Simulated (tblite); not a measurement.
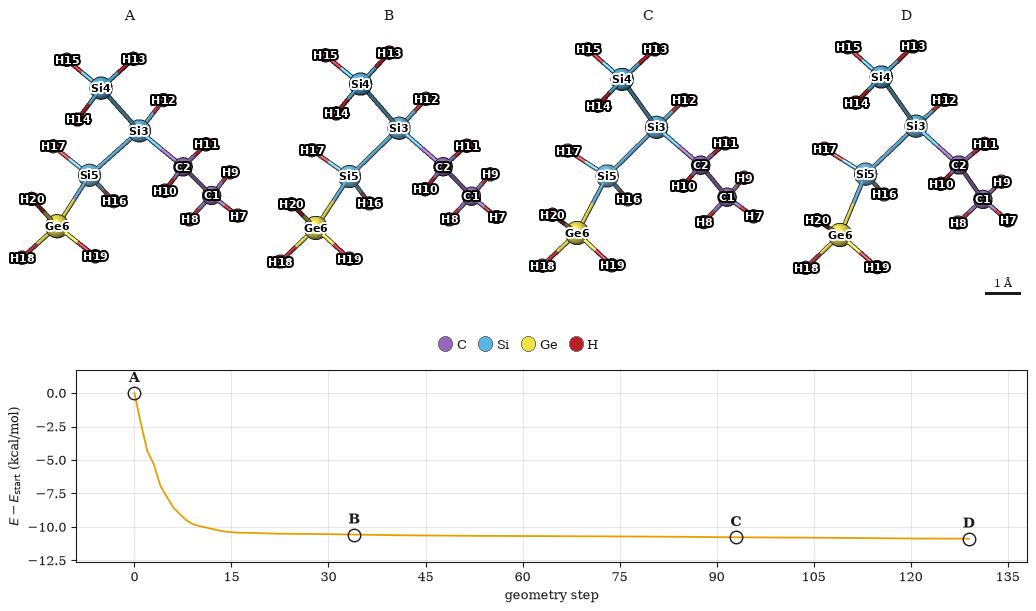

Frames of a relaxation of C2H14GeSi3, marked on the history of the run. A ball-and-stick model, seen at a tilt.

Level of theory: GFN2-xTB geometry optimisation, gas phase (tblite 0.8.0). 

> Describe the path.

H20 moves most after the best rigid fit: 0.67 Å. By element the largest moves are H 0.67 Å, Ge 0.38 Å, Si 0.34 Å, C 0.23 Å. Among the contacts that change: Si3–Si5 2.230 → 2.335 Å, Si3–Si4 2.239 → 2.324 Å, Ge6–H18 1.554 → 1.502 Å, C2–Si3 1.874 → 1.918 Å. Bond angles that change, for instance: Si5–Ge6–H18 109.4° → 117.6°, H19–Ge6–H20 109.9° → 102.1°, H18–Ge6–H19 109.4° → 102.3°. After 129 geometry steps the energy has fallen by 10.9 kcal/mol. From step 0 to 34: H13 moves most (0.25 Å), energy −10.6 kcal/mol. From step 34 to 93: H20 moves most (0.31 Å), energy −0.20 kcal/mol. From step 93 to 129: H atoms move most (0.23 Å), energy −0.11 kcal/mol.

```
step  E − E(0), kcal/mol
   0                0.00
   1               -2.27
   2               -4.35
   3               -5.32
   4               -6.90
   5               -7.75
   6               -8.53
   7               -9.03
   8               -9.49
   9               -9.78
  10               -9.93
  16              -10.42
  23              -10.51
  29              -10.53
  35              -10.58
  41              -10.62
  48              -10.65
  54              -10.67
  60              -10.68
  66              -10.69
  73              -10.70
  79              -10.72
  85              -10.73
  91              -10.76
  98              -10.78
 104              -10.80
 110              -10.82
 116              -10.86
 123              -10.87
 129              -10.87
```

Run time: the GFN2-xTB geometry optimisation behind this (20 atoms in its input) took 2.1 s of wall time on one thread of Arm Neoverse N1, with a peak memory of 0.18 GiB. The host was shared with other jobs.
